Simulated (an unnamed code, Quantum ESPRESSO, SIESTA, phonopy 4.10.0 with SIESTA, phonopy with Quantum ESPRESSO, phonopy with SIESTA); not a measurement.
System: SiW, space group Pm-3m.

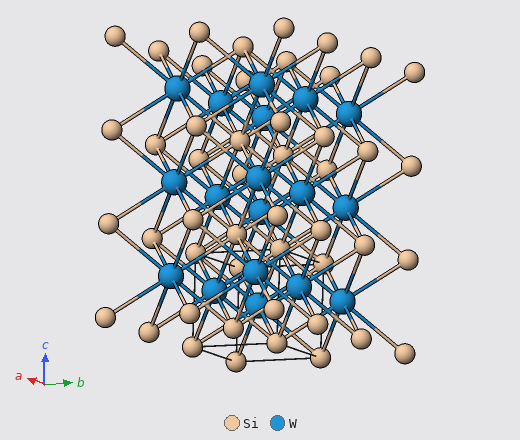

The structure (silicon light orange, tungsten blue). 3×2×3 cells are drawn. Some periodic images of atoms are drawn too.

```xyz
2
Lattice="3.0324 0.0000 0.0000 0.0000 3.0324 0.0000 0.0000 0.0000 3.0324" Properties=species:S:1:pos:R:3 pbc="T T T"
Si    0.0000    0.0000    0.0000
W     1.5162    1.5162    1.5162
```

Level of theory: DFT PBEsol, numerical atomic orbitals (DZP), PseudoDojo norm-conserving pseudopotentials converted to PSML, in phonopy 4.10.0 with SIESTA 5.4.2. Settings: grid guard on, DZP basis, cutoff 800 Ry, orbital energy shift 0.01 Ry, smearing width 0.1 eV, 14×14×14 k-mesh, 1×1×1 supercell, displacement 0.02 Å, n displaced cells 2.

No LO-TO term; unit eigenvectors of the mass-weighted matrix.

Question: Give the vibrational modes at Γ at this level of theory.

2 atoms give 6 modes, of which three are translations at zero and 3 are optical. In the optical mode the centre of mass rests, so Si takes the share M(W)/(M(Si) + M(W)) = 87 % of the kinetic energy. The highest mode in this list at Γ lies at 284.5 cm⁻¹.

The modes at Γ (shares of kinetic energy by element, %):

| mode | frequency (cm⁻¹) | symmetry | Si % | W % |
| --- | --- | --- | --- | --- |
| 1 | 0.0 | T1u | 13 | 87 |
| 2 | 0.0 | T1u | 13 | 87 |
| 3 | 0.0 | T1u | 13 | 87 |
| 4 | 284.5 | T1u | 87 | 13 |
| 5 | 284.5 | T1u | 87 | 13 |
| 6 | 284.5 | T1u | 87 | 13 |

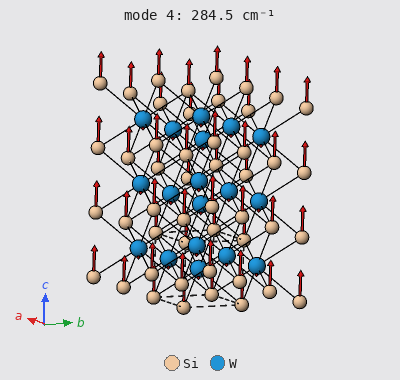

Displacement patterns of mode 4 at Γ; arrows are exaggerated. 3×2×3 cells are drawn.

Measured cost: 54 s on 4 threads of Arm Neoverse V2, shared host (SIESTA, forces on displaced supercells, PBEsol, SiW, 2 atoms, k-mesh 14×14×14, basis DZP, supercell 1×1×1).

[Host names and launcher messages were left out of these logs when they were recorded.]

[Logs are printed without paths, hosts, clocks, repeated set-up lines and the standing remarks that a program may print on its own settings, such as how far it seeks lower states.]

[Hosts, paths, dates, database ids (printed as entryN), source tags and the programs' standing remarks are cut or masked in the printed files.]

[This study's Quantum ESPRESSO runs used version 7.5.]
